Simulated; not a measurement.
A series of calculations on CH5BBrFO

**1. Relaxation**

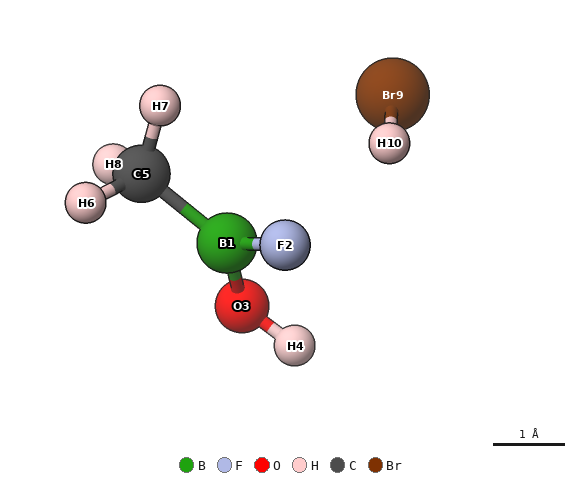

Starting structure of CH$_{5}$BBrFO. Style: ball-and-stick. Shown at a tilt.

The run was meant to prepare an end point of a later path (reaction) calculation, from a guessed geometry; whether the relaxed structure still is that end point isn't judged here.

The calculation used RHF/def2-SVPD.

Input
```yaml
crystal:
  periodic: [false, false, false]
  atoms:
    - { symbol: B, position_ang: [-0.092428, -0.294221, -0.145453] }
    - { symbol: F, position_ang: [-0.01903, -0.397687, 1.184311] }
    - { symbol: O, position_ang: [1.047225, -0.460585, -0.840217] }
    - { symbol: H, position_ang: [1.822968, -0.605824, -0.32198] }
    - { symbol: C, position_ang: [-1.483735, -0.086519, -0.839208] }
    - { symbol: H, position_ang: [-2.008184, -1.044946, -0.876337] }
    - { symbol: H, position_ang: [-2.114619, 0.601653, -0.27626] }
    - { symbol: H, position_ang: [-1.374287, 0.273268, -1.861224] }
    - { symbol: Br, position_ang: [0.39846, 2.739602, 0.911548] }
    - { symbol: H, position_ang: [0.215731, 1.605959, 1.85652] }
basis:
  gaussian: { orbitals: def2-SVPD }
hamiltonian:
  xc: hf
relax:
  f_tol: 0.03
  max_steps: 50
```

Run as
```bash
dft run input.yaml --threads 4 --pin off --max-ram 5120MiB --backend cpu --events-out ev --progress --plain --runs-dir out
```

Question: Where does the relaxation end?

Answer: Br9 moves most after the best rigid fit: 2.23 Å. By element the largest moves are Br 2.23 Å, H 1.41 Å, F 1.28 Å, O 0.60 Å, B 0.41 Å, C 0.37 Å. Near-neighbour distances that change, for instance: Br9–H10 1.487 → 1.412 Å, B1–F2 1.336 → 1.346 Å, B1–O3 1.345 → 1.341 Å. Over 32 accepted moves (34 points after the start) the energy falls by 23.6 kJ/mol. The largest force component goes from 1.6 to 0.027 eV/Å. The line search rejected the trial steps at points 11, 23 of the run, counted from 0. The forces were under the threshold at step 27 (counted from 0), but the run went on from there. Cost: 99 s on 4 threads of Arm Neoverse V1 (shared host), peak memory 0.52 GiB.

Final geometry:

```xyz
10

B    -0.0756   -0.2697   -0.5547
F     0.2270    0.6045    0.4234
O     0.9270   -1.0102   -1.0487
H     1.7740   -0.8537   -0.6614
C    -1.5574   -0.3760   -1.0548
H    -2.2110   -0.6625   -0.2263
H    -1.9073    0.5985   -1.4056
H    -1.6715   -1.1020   -1.8585
Br    0.5196    3.1886    3.0937
H     0.3672    2.2132    2.0846
```

The end point in the same view:

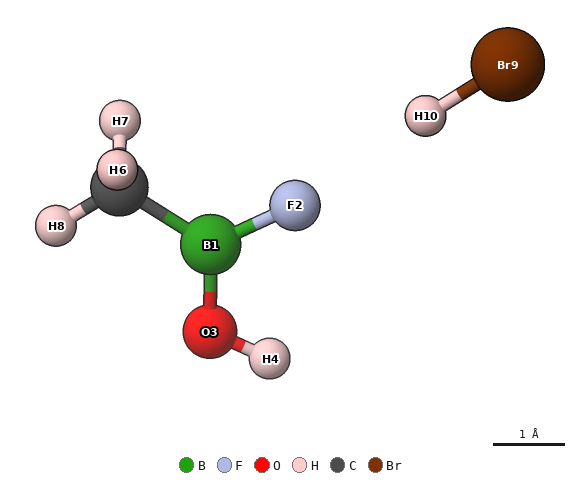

Limits of the set-up: Hartree-Fock leaves out electron correlation.

**2. Relaxation**

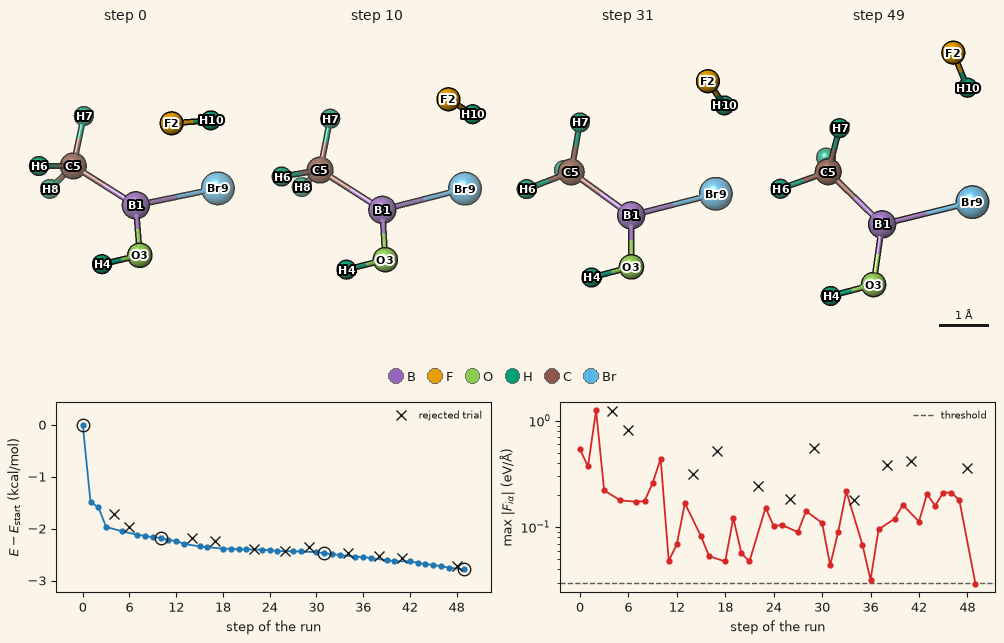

Frames of a relaxation of CH5BBrFO, marked on the history of the run. A ball-and-stick model, seen at a tilt.

The run was meant to prepare an end point of a later path (reaction) calculation, from a guessed geometry; whether the relaxed structure still is that end point isn't judged here.

The calculation used RHF/def2-SVPD. Set-up: no spin polarisation; force threshold 0.03 eV/Å; at most 50 steps.

**What happens along the run?**

The energy falls by 2.78 kcal/mol in 38 accepted moves (49 points after the start). Largest force component: 0.54 eV/Å at the start, 0.029 eV/Å at the end. The line search rejected the trial steps at points 4, 6, 14, 17, 22, 26, 29, 34 and more of the run, counted from 0. The largest move after the best rigid fit is that of F2, 1.65 Å. Largest moves by element: F 1.65 Å, H 1.12 Å, O 0.79 Å, Br 0.76 Å, B 0.43 Å, C 0.28 Å. Near-neighbour distances that change, for instance: B1–Br9 2.023 → 1.974 Å, C5–H8 1.098 → 1.093 Å, F2–H10 0.909 → 0.905 Å. Among other motions, groups turn about B1–C5 by about 25°. The run took 2.4 min on 4 threads of Arm Neoverse V1 (shared host), peak memory 0.55 GiB. From step 0 to 10: F2 moves most (0.79 Å), energy −2.18 kcal/mol. From step 10 to 31: H7 moves most (0.50 Å), energy −0.30 kcal/mol. From step 31 to 49: F2 moves most (0.76 Å), energy −0.31 kcal/mol.

Limits of the set-up: the start holds two separate molecules, 2.5 Å apart at their closest, whose relative position is a soft coordinate and is computed without a dispersion correction; Hartree-Fock leaves out electron correlation.

**3. Path**

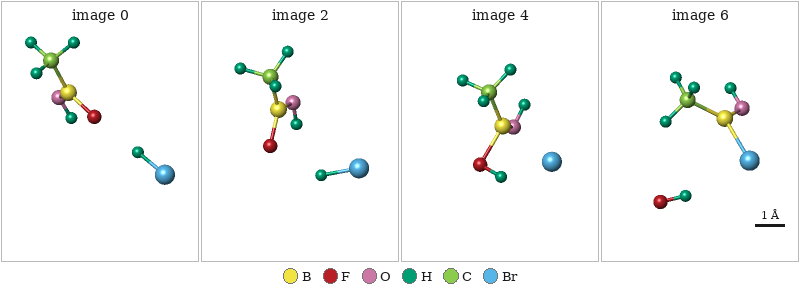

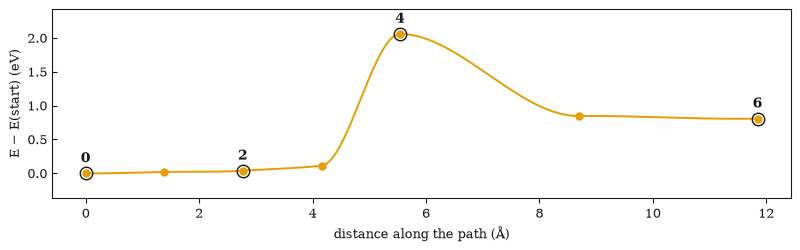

NEB run on CH5BBrFO, made up at the start of CH$_{4}$BFO and HBr. Images are numbered from 0 (start) to 6 (end). Style: ball-and-stick. Shown from a free direction.

Method: RHF/def2-SVPD. Set-up: 5 movable images; climbing image; force threshold 0.05 eV/Å; iteration limit 60; starting path through a guess of the saddle point.

Question: Read off the barrier and say what moves.

Answer: Forward barrier 2.06 eV, backward barrier 1.25 eV, with image 4 at the top; the reaction energy is +0.81 eV. Breaking: B–F (1.35 → 4.02 Å), Br–H (1.41 → 2.62 Å). Forming: B–Br (5.06 → 1.97 Å), F–H (2.32 → 0.90 Å). The band is converged. At the top, the vibrational analysis gives one imaginary mode (400i cm⁻¹), as a transition state must have.

Limits of the set-up: the start holds two separate molecules, 2.3 Å apart at their closest, whose relative position is a soft coordinate and is computed without a dispersion correction; Hartree-Fock leaves out electron correlation.

The run took 10 min on 4 threads of Arm Neoverse V1, on a shared host, peak memory 0.56 GiB.
